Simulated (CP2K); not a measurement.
# Near-edge X-ray absorption of hydrogen cyanide by TDDFT, part 2 of 2

Wanted: line positions and strengths at the C K and N K edges of hydrogen cyanide.

CP2K 2026.2; core excitations of hydrogen cyanide by linear-response TDDFT with core-valence separation.

So far. Step 4 (GW2X correction, C K edge): Against PBEh(45%) in aug-cc-pVTZ, the leading line moves by +5.73 eV, to 287.55 eV. Step 6 (GW2X correction, N K edge): Against PBEh(45%) in aug-cc-pVTZ, the leading line moves by +4.05 eV, to 399.20 eV.

## 7. Another functional, C K edge

Level of this step: core excitations by linear-response TDDFT with core-valence separation, all-electron GAPW, PBE0 (CP2K).

Changed: functional from PBEh(45%) to PBE0.

run.inp

```
&GLOBAL
  PROJECT mol
  RUN_TYPE ENERGY
  PRINT_LEVEL LOW
&END GLOBAL
&FORCE_EVAL
  &DFT
    BASIS_SET_FILE_NAME EMSL_BASIS_SETS
    POTENTIAL_FILE_NAME POTENTIAL
    AUTO_BASIS RI_XAS MEDIUM
    CHARGE 0
    &MGRID
      CUTOFF 300
      REL_CUTOFF 50
      NGRIDS 5
    &END MGRID
    &QS
      METHOD GAPW
    &END QS
    &POISSON
      PERIODIC NONE
      PSOLVER WAVELET
    &END POISSON
    &SCF
      SCF_GUESS ATOMIC
      EPS_SCF 1.0E-07
      MAX_SCF 60
    &END SCF
    &XC
      &XC_FUNCTIONAL
        &HYB_GGA_XC_PBEH
        &END HYB_GGA_XC_PBEH
      &END XC_FUNCTIONAL
      &HF
        FRACTION 0.25
        &MEMORY
          MAX_MEMORY 3000
        &END MEMORY
      &END HF
    &END XC
    &XAS_TDP
      &DONOR_STATES
        DEFINE_EXCITED BY_INDEX
        ATOM_LIST 1
        STATE_TYPES 1s
        N_SEARCH 2
        LOCALIZE
      &END DONOR_STATES
      TAMM_DANCOFF T
      N_EXCITED 30
      GRID C 150 200
      &KERNEL
        RI_REGION 3
        &XC_FUNCTIONAL
          &HYB_GGA_XC_PBEH
          &END HYB_GGA_XC_PBEH
        &END XC_FUNCTIONAL
        &EXACT_EXCHANGE
          FRACTION 0.25
        &END EXACT_EXCHANGE
      &END KERNEL
    &END XAS_TDP
    &LOCALIZE
    &END LOCALIZE
  &END DFT
  &SUBSYS
    &CELL
      ABC 11 11 11
      PERIODIC NONE
    &END CELL
    &TOPOLOGY
      &CENTER_COORDINATES
      &END CENTER_COORDINATES
    &END TOPOLOGY
    &COORD
      C    -0.028384    0.000191    0.000000
      N     1.131371    0.006625   -0.000000
      H    -1.102987   -0.006816    0.000000
    &END COORD
    &KIND C
      BASIS_SET aug-cc-pVTZ
      POTENTIAL ALL
    &END KIND
    &KIND N
      BASIS_SET aug-cc-pVTZ
      POTENTIAL ALL
    &END KIND
    &KIND H
      BASIS_SET aug-cc-pVTZ
      POTENTIAL ALL
    &END KIND
  &END SUBSYS
&END FORCE_EVAL
```

Started as:

```sh
$ OMP_NUM_THREADS=2 cp2k.psmp -i run.inp -o run.out
```

Numbers of over 12 decimals in the logs are rounded to 6 here.

What it wrote:

```text
 [... SCF ...]
 Total energy:                                               -93.343051
 [...]
  # Start of calculations for donor state of type 1s for atom   1 of kind C
    The following localized MO(s) have been associated with the donor state(s)
    based on the overlap with the components of a minimal STO basis:
                                             Spin   MO index     overlap(sum)
                                                1          2          1.01295
    The next best overlap for spin 1 is 0.00000 for MO with index    1
    Mulliken population analysis retricted to the associated MO(s) yields:
                                                  Spin  MO index     charge
                                                     1         2      1.015
    Calculations done:
    First singlet XAS excitation energy (eV):                276.563673
  !===========================================================================!
  !     End of TDDFPT driven X-rays absorption spectroscopy calculations      !
  !===========================================================================!
 ENERGY| Total FORCE_EVAL ( QS ) energy [hartree]            -93.343051
```

The job ended after 28 s (2 threads of Arm Neoverse V1, shared host; peak memory 1.3 GiB).

Against PBEh(45%) in aug-cc-pVTZ, the leading line moves by -5.26 eV, to 276.56 eV; the strength of C1's goes from 0.1063 to 0.0793. The next line of C1 over the strength cut lies 1.89 eV higher, against 2.78.

## 8. Another functional, N K edge

Changed: functional from PBEh(45%) to PBEh(60%).

run.inp

```
&GLOBAL
  PROJECT mol
  RUN_TYPE ENERGY
  PRINT_LEVEL LOW
&END GLOBAL
&FORCE_EVAL
  &DFT
    BASIS_SET_FILE_NAME EMSL_BASIS_SETS
    POTENTIAL_FILE_NAME POTENTIAL
    AUTO_BASIS RI_XAS MEDIUM
    CHARGE 0
    &MGRID
      CUTOFF 300
      REL_CUTOFF 50
      NGRIDS 5
    &END MGRID
    &QS
      METHOD GAPW
    &END QS
    &POISSON
      PERIODIC NONE
      PSOLVER WAVELET
    &END POISSON
    &SCF
      SCF_GUESS ATOMIC
      EPS_SCF 1.0E-07
      MAX_SCF 60
    &END SCF
    &XC
      &XC_FUNCTIONAL
        &HYB_GGA_XC_PBEH
          _BETA 0.60
        &END HYB_GGA_XC_PBEH
      &END XC_FUNCTIONAL
      &HF
        FRACTION 0.6
        &MEMORY
          MAX_MEMORY 3000
        &END MEMORY
      &END HF
    &END XC
    &XAS_TDP
      &DONOR_STATES
        DEFINE_EXCITED BY_INDEX
        ATOM_LIST 2
        STATE_TYPES 1s
        N_SEARCH 2
        LOCALIZE
      &END DONOR_STATES
      TAMM_DANCOFF T
      N_EXCITED 30
      GRID N 150 200
      &KERNEL
        RI_REGION 3
        &XC_FUNCTIONAL
          &HYB_GGA_XC_PBEH
            _BETA 0.60
          &END HYB_GGA_XC_PBEH
        &END XC_FUNCTIONAL
        &EXACT_EXCHANGE
          FRACTION 0.6
        &END EXACT_EXCHANGE
      &END KERNEL
    &END XAS_TDP
    &LOCALIZE
    &END LOCALIZE
  &END DFT
  &SUBSYS
    &CELL
      ABC 11 11 11
      PERIODIC NONE
    &END CELL
    &TOPOLOGY
      &CENTER_COORDINATES
      &END CENTER_COORDINATES
    &END TOPOLOGY
    &COORD
      C    -0.028384    0.000191    0.000000
      N     1.131371    0.006625   -0.000000
      H    -1.102987   -0.006816    0.000000
    &END COORD
    &KIND C
      BASIS_SET aug-cc-pVTZ
      POTENTIAL ALL
    &END KIND
    &KIND N
      BASIS_SET aug-cc-pVTZ
      POTENTIAL ALL
    &END KIND
    &KIND H
      BASIS_SET aug-cc-pVTZ
      POTENTIAL ALL
    &END KIND
  &END SUBSYS
&END FORCE_EVAL
```

What it wrote:

```text
 [... SCF ...]
 Total energy:                                               -93.343879
 [...]
  # Start of calculations for donor state of type 1s for atom   2 of kind N
    The following localized MO(s) have been associated with the donor state(s)
    based on the overlap with the components of a minimal STO basis:
                                             Spin   MO index     overlap(sum)
                                                1          1          1.00452
    The next best overlap for spin 1 is 0.00000 for MO with index    1
    Mulliken population analysis retricted to the associated MO(s) yields:
                                                  Spin  MO index     charge
                                                     1         1      1.005
    Calculations done:
    First singlet XAS excitation energy (eV):                399.774805
  !===========================================================================!
  !     End of TDDFPT driven X-rays absorption spectroscopy calculations      !
  !===========================================================================!
 ENERGY| Total FORCE_EVAL ( QS ) energy [hartree]            -93.343879
```

Elapsed: 30 s, on 2 threads; peak memory 1.3 GiB; 50 s of CPU time.

Against PBEh(45%) in aug-cc-pVTZ, the leading line moves by +4.62 eV, to 399.77 eV; the strength of N2's goes from 0.1166 to 0.1334. The next line of N2 over the strength cut lies 5.82 eV higher, against 4.37.

## 9. Another functional, C K edge

Changed: functional from PBEh(45%) to PBE.

run.inp

```
&GLOBAL
  PROJECT mol
  RUN_TYPE ENERGY
  PRINT_LEVEL LOW
&END GLOBAL
&FORCE_EVAL
  &DFT
    BASIS_SET_FILE_NAME EMSL_BASIS_SETS
    POTENTIAL_FILE_NAME POTENTIAL
    AUTO_BASIS RI_XAS MEDIUM
    CHARGE 0
    &MGRID
      CUTOFF 300
      REL_CUTOFF 50
      NGRIDS 5
    &END MGRID
    &QS
      METHOD GAPW
    &END QS
    &POISSON
      PERIODIC NONE
      PSOLVER WAVELET
    &END POISSON
    &SCF
      SCF_GUESS ATOMIC
      EPS_SCF 1.0E-07
      MAX_SCF 60
    &END SCF
    &XC
      &XC_FUNCTIONAL
        &PBE
        &END PBE
      &END XC_FUNCTIONAL
    &END XC
    &XAS_TDP
      &DONOR_STATES
        DEFINE_EXCITED BY_INDEX
        ATOM_LIST 1
        STATE_TYPES 1s
        N_SEARCH 2
        LOCALIZE
      &END DONOR_STATES
      TAMM_DANCOFF T
      N_EXCITED 30
      GRID C 150 200
      &KERNEL
        RI_REGION 3
        &XC_FUNCTIONAL
          &PBE
          &END PBE
        &END XC_FUNCTIONAL
      &END KERNEL
    &END XAS_TDP
    &LOCALIZE
    &END LOCALIZE
  &END DFT
  &SUBSYS
    &CELL
      ABC 11 11 11
      PERIODIC NONE
    &END CELL
    &TOPOLOGY
      &CENTER_COORDINATES
      &END CENTER_COORDINATES
    &END TOPOLOGY
    &COORD
      C    -0.028384    0.000191    0.000000
      N     1.131371    0.006625   -0.000000
      H    -1.102987   -0.006816    0.000000
    &END COORD
    &KIND C
      BASIS_SET aug-cc-pVTZ
      POTENTIAL ALL
    &END KIND
    &KIND N
      BASIS_SET aug-cc-pVTZ
      POTENTIAL ALL
    &END KIND
    &KIND H
      BASIS_SET aug-cc-pVTZ
      POTENTIAL ALL
    &END KIND
  &END SUBSYS
&END FORCE_EVAL
```

What it wrote:

```text
 [... SCF ...]
 Total energy:                                               -93.345589
 [...]
  # Start of calculations for donor state of type 1s for atom   1 of kind C
    The following localized MO(s) have been associated with the donor state(s)
    based on the overlap with the components of a minimal STO basis:
                                             Spin   MO index     overlap(sum)
                                                1          2          1.01753
    The next best overlap for spin 1 is 0.00000 for MO with index    1
    Mulliken population analysis retricted to the associated MO(s) yields:
                                                  Spin  MO index     charge
                                                     1         2      1.020
    Calculations done:
    First singlet XAS excitation energy (eV):                269.706374
  !===========================================================================!
  !     End of TDDFPT driven X-rays absorption spectroscopy calculations      !
  !===========================================================================!
 ENERGY| Total FORCE_EVAL ( QS ) energy [hartree]            -93.345589
```

Wall time 30 s (2 threads); peak memory 0.97 GiB; 49 s of CPU time.

Against PBEh(45%) in aug-cc-pVTZ, the leading line moves by -12.11 eV, to 269.71 eV; the strength of C1's goes from 0.1063 to 0.0449. The next line of C1 over the strength cut lies 0.66 eV higher, against 2.78.

## 10. GW2X on another functional, N K edge

Changed: functional from PBEh(45%) to PBEh(60%) and GW2X switched on. The orbitals of the earlier run with this functional and basis are copied in, so most of the SCF is skipped.

run.inp

```
&GLOBAL
  PROJECT mol
  RUN_TYPE ENERGY
  PRINT_LEVEL LOW
&END GLOBAL
&FORCE_EVAL
  &DFT
    BASIS_SET_FILE_NAME EMSL_BASIS_SETS
    POTENTIAL_FILE_NAME POTENTIAL
    AUTO_BASIS RI_XAS MEDIUM
    CHARGE 0
    &MGRID
      CUTOFF 300
      REL_CUTOFF 50
      NGRIDS 5
    &END MGRID
    &QS
      METHOD GAPW
    &END QS
    &POISSON
      PERIODIC NONE
      PSOLVER WAVELET
    &END POISSON
    &SCF
      SCF_GUESS RESTART
      EPS_SCF 1.0E-07
      MAX_SCF 60
    &END SCF
    &XC
      &XC_FUNCTIONAL
        &HYB_GGA_XC_PBEH
          _BETA 0.60
        &END HYB_GGA_XC_PBEH
      &END XC_FUNCTIONAL
      &HF
        FRACTION 0.6
        &MEMORY
          MAX_MEMORY 3000
        &END MEMORY
      &END HF
    &END XC
    &XAS_TDP
      &DONOR_STATES
        DEFINE_EXCITED BY_INDEX
        ATOM_LIST 2
        STATE_TYPES 1s
        N_SEARCH 2
        LOCALIZE
      &END DONOR_STATES
      TAMM_DANCOFF T
      N_EXCITED 30
      GRID N 150 200
      &KERNEL
        RI_REGION 3
        &XC_FUNCTIONAL
          &HYB_GGA_XC_PBEH
            _BETA 0.60
          &END HYB_GGA_XC_PBEH
        &END XC_FUNCTIONAL
        &EXACT_EXCHANGE
          FRACTION 0.6
        &END EXACT_EXCHANGE
      &END KERNEL
      &GW2X
      &END GW2X
    &END XAS_TDP
    &LOCALIZE
    &END LOCALIZE
  &END DFT
  &SUBSYS
    &CELL
      ABC 11 11 11
      PERIODIC NONE
    &END CELL
    &TOPOLOGY
      &CENTER_COORDINATES
      &END CENTER_COORDINATES
    &END TOPOLOGY
    &COORD
      C    -0.028384    0.000191    0.000000
      N     1.131371    0.006625   -0.000000
      H    -1.102987   -0.006816    0.000000
    &END COORD
    &KIND C
      BASIS_SET aug-cc-pVTZ
      POTENTIAL ALL
    &END KIND
    &KIND N
      BASIS_SET aug-cc-pVTZ
      POTENTIAL ALL
    &END KIND
    &KIND H
      BASIS_SET aug-cc-pVTZ
      POTENTIAL ALL
    &END KIND
  &END SUBSYS
&END FORCE_EVAL
```

What it wrote:

```text
 [... SCF ...]
 Total energy:                                               -93.343879
 [...]
  # Start of calculations for donor state of type 1s for atom   2 of kind N
    The following localized MO(s) have been associated with the donor state(s)
    based on the overlap with the components of a minimal STO basis:
                                             Spin   MO index     overlap(sum)
                                                1          1          1.00452
[...]
4                        0.006994
      Final GW2X shift for this donor MO (eV):  -2.259836
    Calculations done:
    First singlet XAS excitation energy (eV):                397.514961
    Ionization potentials for XPS (GW2X):                    405.329204
  !===========================================================================!
  !     End of TDDFPT driven X-rays absorption spectroscopy calculations      !
  !===========================================================================!
 ENERGY| Total FORCE_EVAL ( QS ) energy [hartree]            -92.905294
```

It took 14 s on 2 threads; peak memory 1.3 GiB.

The closing ENERGY line (-92.905 Ha) differs from the SCF total energy (-93.344 Ha); it is printed after the GW2X step and isn't used here.

Against PBEh(45%) in aug-cc-pVTZ, the leading line moves by +2.36 eV, to 397.51 eV. The next line of N2 over the strength cut lies 5.82 eV higher, against 4.37.

| atom | GW2X shift (eV) | core ionisation energy (eV) | leading line (eV) | term value (eV) |
| --- | --- | --- | --- | --- |
| N2 | -2.26 | 405.33 | 397.51 | 7.82 |

## 11. Another basis, C K edge

Changed: basis from aug-cc-pVTZ to 6-31G*.

run.inp

```
&GLOBAL
  PROJECT mol
  RUN_TYPE ENERGY
  PRINT_LEVEL LOW
&END GLOBAL
&FORCE_EVAL
  &DFT
    BASIS_SET_FILE_NAME EMSL_BASIS_SETS
    POTENTIAL_FILE_NAME POTENTIAL
    AUTO_BASIS RI_XAS MEDIUM
    CHARGE 0
    &MGRID
      CUTOFF 300
      REL_CUTOFF 50
      NGRIDS 5
    &END MGRID
    &QS
      METHOD GAPW
    &END QS
    &POISSON
      PERIODIC NONE
      PSOLVER WAVELET
    &END POISSON
    &SCF
      SCF_GUESS ATOMIC
      EPS_SCF 1.0E-07
      MAX_SCF 60
    &END SCF
    &XC
      &XC_FUNCTIONAL
        &HYB_GGA_XC_PBEH
          _BETA 0.45
        &END HYB_GGA_XC_PBEH
      &END XC_FUNCTIONAL
      &HF
        FRACTION 0.45
        &MEMORY
          MAX_MEMORY 3000
        &END MEMORY
      &END HF
    &END XC
    &XAS_TDP
      &DONOR_STATES
        DEFINE_EXCITED BY_INDEX
        ATOM_LIST 1
        STATE_TYPES 1s
        N_SEARCH 2
        LOCALIZE
      &END DONOR_STATES
      TAMM_DANCOFF T
      N_EXCITED 30
      GRID C 150 200
      &KERNEL
        RI_REGION 3
        &XC_FUNCTIONAL
          &HYB_GGA_XC_PBEH
            _BETA 0.45
          &END HYB_GGA_XC_PBEH
        &END XC_FUNCTIONAL
        &EXACT_EXCHANGE
          FRACTION 0.45
        &END EXACT_EXCHANGE
      &END KERNEL
    &END XAS_TDP
    &LOCALIZE
    &END LOCALIZE
  &END DFT
  &SUBSYS
    &CELL
      ABC 11 11 11
      PERIODIC NONE
    &END CELL
    &TOPOLOGY
      &CENTER_COORDINATES
      &END CENTER_COORDINATES
    &END TOPOLOGY
    &COORD
      C    -0.028384    0.000191    0.000000
      N     1.131371    0.006625   -0.000000
      H    -1.102987   -0.006816    0.000000
    &END COORD
    &KIND C
      BASIS_SET 6-31G*
      POTENTIAL ALL
    &END KIND
    &KIND N
      BASIS_SET 6-31G*
      POTENTIAL ALL
    &END KIND
    &KIND H
      BASIS_SET 6-31G*
      POTENTIAL ALL
    &END KIND
  &END SUBSYS
&END FORCE_EVAL
```

What it wrote:

```text
 [... SCF ...]
 Total energy:                                               -93.306407
 [...]
  # Start of calculations for donor state of type 1s for atom   1 of kind C
    The following localized MO(s) have been associated with the donor state(s)
    based on the overlap with the components of a minimal STO basis:
                                             Spin   MO index     overlap(sum)
                                                1          2          1.00027
    The next best overlap for spin 1 is 0.00000 for MO with index    1
    Mulliken population analysis retricted to the associated MO(s) yields:
                                                  Spin  MO index     charge
                                                     1         2      1.001
    Calculations done:
    First singlet XAS excitation energy (eV):                282.380776
  !===========================================================================!
  !     End of TDDFPT driven X-rays absorption spectroscopy calculations      !
  !===========================================================================!
 ENERGY| Total FORCE_EVAL ( QS ) energy [hartree]            -93.306407
```

Elapsed: 14 s, on 2 threads; peak memory 0.98 GiB; 22 s of CPU time.

Against PBEh(45%) in aug-cc-pVTZ, the leading line moves by +0.56 eV, to 282.38 eV. The next line of C1 over the strength cut lies 3.20 eV higher, against 2.78.

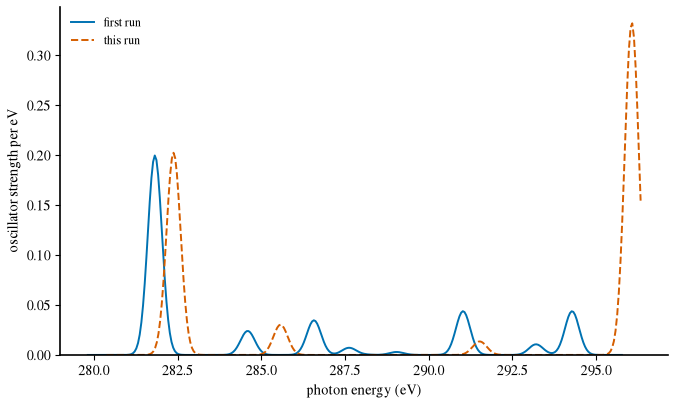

This run beside the first.

## 12. The C K edge level by level

| level | exact exchange (%) | C1 (eV) |
| --- | --- | --- |
| PBE | 0 | 269.71 |
| PBE0 | 25 | 276.56 |
| PBEh(45%) | 45 | 281.82 |
| PBEh(45%) + GW2X | 45 | 287.55 |

Leading lines.

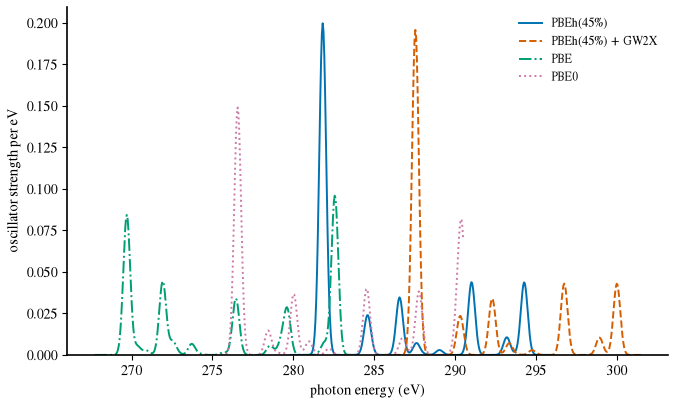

The spectrum at each level.

## 13. The N K edge level by level

| level | exact exchange (%) | N2 (eV) |
| --- | --- | --- |
| PBEh(45%) | 45 | 395.15 |
| PBEh(60%) | 60 | 399.77 |
| PBEh(45%) + GW2X | 45 | 399.20 |
| PBEh(60%) + GW2X | 60 | 397.51 |

Leading lines.

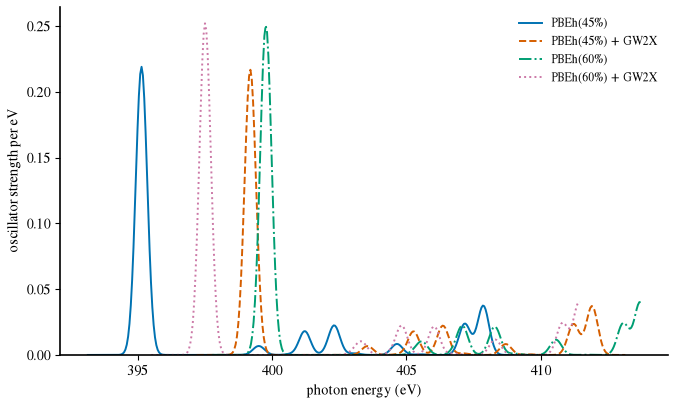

The spectrum at each level.

## 14. Outcome

```json
{"C 1s ionisation energy, PBEh(45%) + GW2X": "C1 293.07 eV", "N 1s ionisation energy, PBEh(45%) + GW2X": "N2 405.07 eV", "C K edge, leading lines, PBEh(45%) + GW2X": "C1 287.55 eV", "N K edge, leading lines, PBEh(45%) + GW2X": "N2 399.20 eV"}
```

At the C K edge the leading line of C1 moves from 269.7 eV (PBE) to 281.8 eV (PBEh(45%)); with GW2X it lies at 287.6 eV (PBEh(45%)). With GW2X the ionisation energy of N2 follows the functional less (405.07 and 405.33 eV) than the term value does (5.87 and 7.82 eV). At the N K edge the leading line of N2 moves from 395.1 eV (PBEh(45%)) to 399.8 eV (PBEh(60%)); with GW2X it lies at 399.2 eV (PBEh(45%)) and 397.5 eV (PBEh(60%)). Lines are vertical, at one geometry, with no vibrational structure. GW2X ionisation energies and lines can be off by 1 to 2 eV either way, and a good line position may hide errors that cancel. These values hold no scalar relativity, about 0.1 eV for C 1s. Rydberg lines, and the discretised continuum above threshold, depend on the basis and the box.

[Banner, clock and machine lines of the logs are left out without a mark of their own.]

[Logs are printed without paths, hosts, clocks, repeated set-up lines and the standing remarks that a program may print on its own settings, such as how far it seeks lower states.]

[Hosts, paths, dates, database ids (printed as entryN), source tags and the programs' standing remarks are cut or masked in the printed files.]
